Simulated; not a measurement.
**One crystal, many levels of theory: Ga2AsP (zincblende [001] superlattice) (P-4m2)**

Aim: the gap of Ga2AsP (zincblende [001] superlattice) (P-4m2) at several levels of theory on one structure, with the time that each takes.

Calculated with an electronic-structure code; density functionals, hybrids and G0W0, plane waves, PAW.

The structure was built from a prototype and need not be the compound's stable phase.

### 1. Starting point

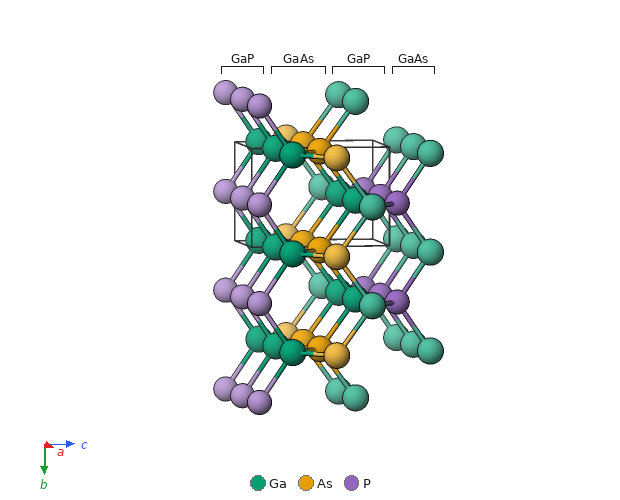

The starting structure, seen from the side, with the c axis across the page (gallium teal, arsenic orange, phosphorus purple). 2×2×1 cells are drawn. Some periodic images of atoms are drawn too.

The structure was relaxed with PBEsol. The runs that relaxed it are not among those shown.

The logs state that the PAW files were generated under PBE.

### 2. PBEsol on the 6×6×4 mesh

Levels along a band path and on the mesh show where this functional puts the band edges.

This step: DFT, PBEsol, plane waves, PAW; PAW set soft_1.

input.yaml

```yaml
crystal:
  lattice:
    - [3.9260928781, 0.0, 0.0]
    - [0.0, 3.9260928781, 0.0]
    - [0.0, 0.0, 5.5400331922]
  atoms:
    - { symbol: Ga, position: [0.0, 0.0, 0.1207339346] }
    - { symbol: As, position: [0.5, 0.0, 0.3795733141] }
    - { symbol: Ga, position: [0.5, 0.5, 0.6384126936] }
    - { symbol: P, position: [0.0, 0.5, 0.8795733141] }
kpoints:
  mp_grid: { grid: [6, 6, 4] }
  band_path:
    path:
      - [[0.0, 0.0, 0.0], [0.0, 0.5, 0.0], [0.5, 0.5, 0.0], [0.0, 0.0, 0.0], [0.0, 0.0, 0.5], [0.0, 0.5, 0.5], [0.5, 0.5, 0.5], [0.0, 0.0, 0.5]]
      - [[0.0, 0.5, 0.0], [0.0, 0.5, 0.5]]
      - [[0.5, 0.5, 0.0], [0.5, 0.5, 0.5]]
    npoints: 10
hamiltonian:
  xc: pbesol
  pseudopotentials: { kind: paw, paw: { folder: soft_1 }, xc_functional: pbe }
scf:
  occupations: { method: fermi_dirac, width: 0.02 }
  n_extra_bands: 5
output:
  eigenvalues: true
  forces: true
  stress: true
  write_density: true
  write_potential: true
  elf: true
  volumetric_format: npy
```

Launch:

```sh
> dft run input.yaml --threads 8 --pin off --max-ram 17510MiB --backend cpu --events-out ev --progress --plain --runs-dir out
```

Numbers of over 12 decimals in the logs are rounded to 6 here.

The log of the run:

```text
scf.n_extra_bands = 5 over 23 filled bands (N_el = 46.0): the run solves 28 bands
Engine: dft, aarch64-unknown-linux-gnu
Pseudopotentials: kind: paw
Pseudopotential: Ga, paw, valence charge 13, recommended cutoff 420 eV (normal), soft_1/Ga.paw
Pseudopotential: As, paw, valence charge 15, recommended cutoff 420 eV (normal), soft_1/As.paw
Pseudopotential: P, paw, valence charge 5, recommended cutoff 420 eV (normal), soft_1/P.paw
Functional definition: PBEsol
  exchange = pbesol_x
  correlation = pbesol_c
Crystal: 4 atoms, lattice volume = 85.395 Å³
Basis set: ecut = 420 eV, 1691 PW (Γ), exchange–correlation on 54×54×80 points (8 copies of the dense FFT grid, shifted against one another)
Bands: 28, of which v1, the nominal top of the filled ones, is band 23 counted from 1 (22 counted from 0)
Symmetry: 8 space group operations
Space group: P-4m2 (ITA 115), of the structure as read, at distance tolerance 4.4e-5 Å
k-points: 30 of 144 (time reversal used)
Non-local potential: Ga, projectors of the file, l = 0: 2, l = 1: 2, l = 2: 3, l = 3: 1
Non-local potential: As, projectors of the file, l = 0: 2, l = 1: 2, l = 2: 3, l = 3: 1
Non-local potential: P, projectors of the file, l = 0: 2, l = 1: 2, l = 2: 1
PAW form: soft (Blöchl's): semilocal exchange-correlation on the pseudo side does not see the compensation charge
PAW frozen core: Ga, regenerated for the run's functional, and the local potential with it (the file was generated under x = pbe(κ = 0.804, μ = 0.219515), c = pbe(β = 0.066725))
PAW frozen core: As, regenerated for the run's functional, and the local potential with it (the file was generated under x = pbe(κ = 0.804, μ = 0.219515), c = pbe(β = 0.066725))
PAW frozen core: P, regenerated for the run's functional, and the local potential with it (the file was generated under x = pbe(κ = 0.804, μ = 0.219515), c = pbe(β = 0.066725))
PAW one-centre angular grid: Ga, 590 points (default); XC on 64 Gauss nodes
PAW one-centre angular grid: As, 590 points (default); XC on 64 Gauss nodes
PAW one-centre angular grid: P, 110 points (default); XC on 64 Gauss nodes
Initial density: superposition of atomic densities (chi_scale 0.1, normalization cell, long waves kept (reshape's long-wave potential 0.02 eV rms))
Initial wavefunctions: pseudopotential atomic-orbital guess
Functional: x = pbesol(κ = 0.804, μ = 0.123457), c = pbesol(β = 0.046)
SCF iter   1: F=—  HF=-13041.174183 eV  |F-HF|=—  |Δ(HF+E_count)|=         —  Δρ=4.48e-2  dr2=1.18e0  ethr=3.10e-3  ⟨swp⟩=7.3  Hψ=3976  notcnv=0
preconditioner: auto → Resta (q_TF=auto, 2.461 Å⁻¹)  ε∞=3.8  [insulator: Δε(μ)=1.059 eV  Ē_g=14.335 eV  σ=0.020 eV  W_gap=1.00  n_scr=20 (ndim 8)  ℏωp=24.1 eV  f_vac=0.000  D(μ)=0.00/eV (n_scr^D=0)  ε∞_Penn≈3.8]
SCF iter   2: F=—  HF=-13040.965327 eV  |F-HF|=—  |Δ(HF+E_count)|=   2.09e-1  Δρ=2.47e-2  dr2=3.54e-1  ethr=2.56e-3  ⟨swp⟩=2.0  Hψ=1202  notcnv=0  defer=29
SCF iter   3: F=—  HF=-13040.884968 eV  |F-HF|=—  |Δ(HF+E_count)|=   8.04e-2  Δρ=2.91e-3  dr2=1.17e-2  ethr=7.70e-4  ⟨swp⟩=2.6  Hψ=1148  notcnv=0  defer=29
SCF iter   4: F=—  HF=-13040.884157 eV  |F-HF|=—  |Δ(HF+E_count)|=   8.11e-4  Δρ=1.17e-3  dr2=1.88e-3  ethr=2.54e-5  ⟨swp⟩=3.0  Hψ=1691  notcnv=0  defer=29
SCF iter   5: F=—  HF=-13040.884325 eV  |F-HF|=—  |Δ(HF+E_count)|=   1.68e-4  Δρ=8.39e-4  dr2=4.12e-4  ethr=4.08e-6  ⟨swp⟩=2.0  Hψ=1622  notcnv=0  defer=29
SCF iter   6: F=—  HF=-13040.884601 eV  |F-HF|=—  |Δ(HF+E_count)|=   2.77e-4  Δρ=2.20e-4  dr2=4.59e-5  ethr=8.96e-7  ⟨swp⟩=2.0  Hψ=1376  notcnv=0  defer=29
SCF iter   7: F=—  HF=-13040.884580 eV  |F-HF|=—  |Δ(HF+E_count)|=   2.19e-5  Δρ=6.68e-5  dr2=2.60e-6  ethr=9.98e-8  ⟨swp⟩=2.0  Hψ=1530  notcnv=0  defer=29
SCF iter   8: F=—  HF=-13040.884587 eV  |F-HF|=—  |Δ(HF+E_count)|=   7.18e-6  Δρ=2.14e-5  dr2=2.52e-7  ethr=5.65e-9  ⟨swp⟩=2.0  Hψ=1351  notcnv=0  defer=29
SCF iter   9: F=-13040.884587 eV  HF=-13040.884587 eV  |F-HF|=6.22e-9  |Δ(HF+E_count)|=   5.60e-7  Δρ=3.08e-6  dr2=7.03e-9  ethr=2.17e-10  ⟨swp⟩=15.3  Hψ=6315  notcnv=0
SCF 1 converged in 9 iterations: F = -13040.884587 eV  dr2 = 7.03e-9
[...]
NSCF: frozen V_eff on 93 k-points
SCF converged after 9 iterations
Free energy (F): -13040.884587 eV
Harris-Foulkes:  -13040.884587 eV  (|F-HF|=6.22e-9)
Internal energy: -13040.884587 eV  (E = F + TS)
E sigma→0 (E₀):  -13040.884587 eV
Fermi energy:    7.999306 eV
--- Per-component energies (eV) ---
  E_band       = -383.943562
  E_kinetic    = 390.607799
  E_local      = -5529.817258  (includes V_loc(G=0)·N_el)
  E_nonlocal   = -543.275904
  E_hartree    = 3240.854721
  E_xc         = -268.024258
  E_vxc        = -247.220230  (∫ρ·V_xc dr)
  E_paw        = -6418.938481  (= ΣΔE_a)
  E_vpaw       = -935.946504  (= ΣTr[D̂ρ^β])
  E_aug_tail   = -0.000429  (compensation charges beyond the density's cutoff)
  E_ewald      = -3915.029262
  E_core_change = 2.738485  (= ΣΔE_core)
  E_smearing   = -0.000000  (= −TS)
  E_closure    = 0.000000  (closes the sum)
  Σ components = -13040.884587   (vs F -13040.884587, Δ=0.00e0)
--- Forces (eV/Å), atoms counted from 1 ---
  atom   1  Ga     0.00000000     0.00000000    -0.00422018
  atom   2  As    -0.00000000     0.00000000     0.00000000
  atom   3  Ga     0.00000000     0.00000000     0.00422018
  atom   4  P     -0.00000000     0.00000000     0.00000000
  max |Σ_I F_I| component: 5.29e-17 eV/Å
--- Stress (GPa, compression-positive) ---
       -0.045725       0.000000      -0.000000
        0.000000      -0.045725       0.000000
       -0.000000       0.000000      -0.029670
  P = ⅓ Tr σ = -0.0404 GPa (-0.404 kbar)
--- Band table (eV; the first three rows and the last of 30) ---
  k-point 0: bands = [... 19 lower, 4.6978, 7.4478, 7.4711, 7.4711, 8.5107, 8.8934, 9.0276, 11.2081, ... 1 higher]
  k-point 1: bands = [... 19 lower, 4.9482, 5.6731, 6.8164, 6.8164, 8.8392, 9.6573, 10.1429, 10.6932, ... 1 higher]
  k-point 2: bands = [... 19 lower, 5.4710, 5.4710, 5.9893, 5.9893, 9.2049, 9.5844, 10.8293, 10.9595, ... 1 higher]
  k-point 29: bands = [... 19 lower, 3.8434, 3.8434, 3.9945, 4.0174, 12.0370, 12.1213, 12.1742, 12.1742, ... 1 higher]
```

The job ended after 2.4 s (8 threads of Arm Neoverse V2, shared host; peak memory 0.49 GiB).

Numbers from this step:

```yaml
pressure: -0.04037 GPa
filled_bands: 23
gap: 1.040 eV
valence_top_at: Γ
conduction_bottom_at: Γ
least_direct_gap: 1.040 eV
```

Over mesh and path the gap is 1.040 eV, direct, at k = Γ.

### 3. PBEsol+SOC on the 6×6×4 mesh

This run has two-component orbitals with spin-orbit coupling.

This step: DFT, PBEsol with spin-orbit coupling, plane waves, PAW; PAW set soft_1.

input.yaml

```yaml
crystal:
  lattice:
    - [3.9260928781, 0.0, 0.0]
    - [0.0, 3.9260928781, 0.0]
    - [0.0, 0.0, 5.5400331922]
  atoms:
    - { symbol: Ga, position: [0.0, 0.0, 0.1207339346] }
    - { symbol: As, position: [0.5, 0.0, 0.3795733141] }
    - { symbol: Ga, position: [0.5, 0.5, 0.6384126936] }
    - { symbol: P, position: [0.0, 0.5, 0.8795733141] }
kpoints:
  mp_grid: { grid: [6, 6, 4] }
  band_path:
    path:
      - [0.0, 0.0, 0.0]
      - [0.0, 0.5, 0.0]
      - [0.5, 0.5, 0.0]
      - [0.0, 0.0, 0.5]
      - [0.0, 0.5, 0.5]
      - [0.5, 0.5, 0.5]
    npoints: 1
hamiltonian:
  xc: pbesol
  pseudopotentials: { kind: paw_fr, paw: { folder: soft_1 }, xc_functional: pbe }
scf:
  occupations: { method: fermi_dirac, width: 0.02 }
  n_extra_bands: 10
magnetization:
  noncollinear: true
  spin_orbit: true
output:
  eigenvalues: true
  forces: true
  stress: true
```

The log of the run:

```text
[...]
non-collinear run that drives no moment, with spin-orbit: no starting moment large enough to seed its density (crystal.atoms[].spin), no starting occupations that ask for one, no magnetisation constraint and no magnetic field, so the semilocal B_xc is pinned to zero
Crystal: 4 atoms, lattice volume = 85.395 Å³
Basis set: ecut = 420 eV, 1691 PW (Γ), exchange–correlation on 54×54×80 points (8 copies of the dense FFT grid, shifted against one another)
Bands: 56, of which v1, the nominal top of the filled ones, is band 46 counted from 1 (45 counted from 0)
Symmetry: 8 space group operations + 8 with time reversal
[...]
k-points: 30 of 144 (time reversal used)
Projection manifold: j_resolved (fully-relativistic pseudo-atomic orbitals)
[...]
--- Forces (eV/Å), atoms counted from 1 ---
  atom   1  Ga     0.00000000     0.00000000    -0.00421298
  atom   2  As    -0.00000000     0.00000000     0.00000000
  atom   3  Ga     0.00000000     0.00000000     0.00421298
  atom   4  P     -0.00000000     0.00000000     0.00000000
  max |Σ_I F_I| component: 2.60e-17 eV/Å
--- Stress (GPa, compression-positive) ---
       -0.059529       0.000000      -0.000000
        0.000000      -0.059529       0.000000
       -0.000000       0.000000      -0.042327
  P = ⅓ Tr σ = -0.0538 GPa (-0.538 kbar)
--- Band table (eV; the first three rows and the last of 30) ---
  k-point 0: bands = [... 42 lower, 7.5257, 7.5257, 7.5469, 7.5469, 8.5113, 8.5113, 8.8934, 8.8934, ... 6 higher]
  k-point 1: bands = [... 42 lower, 6.7618, 6.7618, 6.8697, 6.8697, 8.8389, 8.8389, 9.6569, 9.6569, ... 6 higher]
  k-point 2: bands = [... 42 lower, 5.9329, 5.9329, 6.0413, 6.0413, 9.2041, 9.2041, 9.5835, 9.5835, ... 6 higher]
  k-point 29: bands = [... 42 lower, 3.9770, 3.9770, 4.0371, 4.0371, 12.0029, 12.0029, 12.1203, 12.1203, ... 6 higher]
[key lines of the parts left out:]
SCF converged after 9 iterations
Magnetization: |M| = 0.0000 μB,  M = (+0.0000, +0.0000, +0.0000) μB
Free energy (F): -13041.160508 eV
Fermi energy:    8.032025 eV
```

Run time: 7.7 s. Hardware: 8 threads; peak memory 1.1 GiB; 56 s of CPU time.

Numbers from this step:

```
pressure             : -0.05379 GPa
gap                  : 0.9643 eV
valence top at       : Γ
conduction bottom at : Γ
least direct gap     : 0.9643 eV
```

Over mesh and listed points the gap is 0.964 eV, direct, at k = Γ. PBEsol+SOC against PBEsol: 0.964 − 1.040 = −0.076 eV, with the same mesh, set of files (read in its fully relativistic form for the spin-orbit run) and cutoff, and both edges at the same k points. The spin-orbit run sees mesh and listed points alone, so its gap is an upper bound: the coupling can move an edge off these points, the more so as this crystal has no centre of inversion, and the change over the zone, its sign included where it is small, is not known.

### 4. HSE06 on the 4×4×4 mesh

HSE06 mixes in a quarter of exact exchange at short range.

This step: DFT, HSE06, plane waves, PAW; PAW set soft_1.

Edit input.yaml of step 3 so:

```diff
@@ -11,3 +11,3 @@
 kpoints:
-  mp_grid: { grid: [6, 6, 4] }
+  mp_grid: { grid: [4, 4, 4] }
   band_path:
@@ -22,13 +22,8 @@
 hamiltonian:
-  xc: pbesol
-  pseudopotentials: { kind: paw_fr, paw: { folder: soft_1 }, xc_functional: pbe }
+  xc: hse06
+  pseudopotentials: { kind: paw, paw: { folder: soft_1 } }
 scf:
-  occupations: { method: fermi_dirac, width: 0.02 }
-  n_extra_bands: 10
-magnetization:
-  noncollinear: true
-  spin_orbit: true
+  occupations: { method: fixed }
+  n_extra_bands: 5
 output:
   eigenvalues: true
-  forces: true
-  stress: true
```

The log of the run:

```text
[...]
davidson cushion auto → on  (no smearing: the cushion is to keep the highest requested band from converging to the state above it; pin scf.eigensolver.cushion to override)
Crystal: 4 atoms, lattice volume = 85.395 Å³
Basis set: ecut = 420 eV, 1691 PW (Γ)
Bands: 28, of which v1, the nominal top of the filled ones, is band 23 counted from 1 (22 counted from 0)
Symmetry: 8 space group operations
[...]
k-points: 18 of 64 (time reversal used)
[...]
Fermi energy:    7.161837 eV
[...]
--- Band table (eV; the first three rows and the last of 18) ---
  k-point 0: bands = [... 19 lower, 4.1565, 7.1551, 7.1618, 7.1618, 9.1543, 9.4162, 9.5372, 11.7900, ... 1 higher]
  k-point 1: bands = [... 19 lower, 4.4320, 5.4145, 6.4784, 6.4784, 9.3118, 10.1919, 10.7937, 11.2644, ... 1 higher]
  k-point 2: bands = [... 19 lower, 5.0002, 5.0002, 5.5913, 5.5913, 9.7395, 10.0791, 11.4755, 11.6022, ... 1 higher]
  k-point 17: bands = [... 19 lower, 3.2704, 3.2704, 3.4445, 3.5121, 12.6066, 12.6840, 12.9667, 12.9667, ... 1 higher]
[key lines of the parts left out:]
Free energy (F): -13182.100137 eV
```

Wall time 21 s (8 threads); peak memory 1.9 GiB; 2.3 min of CPU time.

This step gave:

* gap: 1.891 eV
* valence top at: Γ
* conduction bottom at: M
* least direct gap: 1.993 eV
* exact-exchange fraction: 0.25

Over mesh and listed points the gap is 1.891 eV, from k = Γ to k = (0.500, 0.500, 0.000). The least direct gap found is 1.993 eV, at k = Γ. HSE06 against PBEsol: 1.891 − 1.040 = +0.851 eV. The runs also differ in mesh (6×6×4 and 4×4×4), and the conduction bottom lies at another k point, so how much of this comes from the functional alone is not known.

(Part 1 of 2 ends here.)

[Paths, hosts, dates, memory and timing lines, banners, echoed tables and standing remarks are left out of the program output.]

[Logs are printed without paths, hosts, clocks, repeated set-up lines and the standing remarks that a program may print on its own settings, such as how far it seeks lower states.]

[Runs of the session that timed out or met a known fault of the program may be left out.]

[Cells called generated may have been cut or substituted from an entry of the Crystallography Open Database or the Materials Project.]

[Hosts, paths, dates, database ids (printed as entryN), source tags and the programs' standing remarks are cut or masked in the printed files.]

[Where an RPA ε∞ is given, it is that of the G0W0 mesh and is not shown converged in it. Names of k-points follow the symmetry that the program found, which can be lower than the space group named. Band edges on a path are those of the sampled points; other points can move an edge, and change direct to indirect where valleys lie close.]

[Hybrid gaps are those of their k-mesh and are not shown converged in it.]
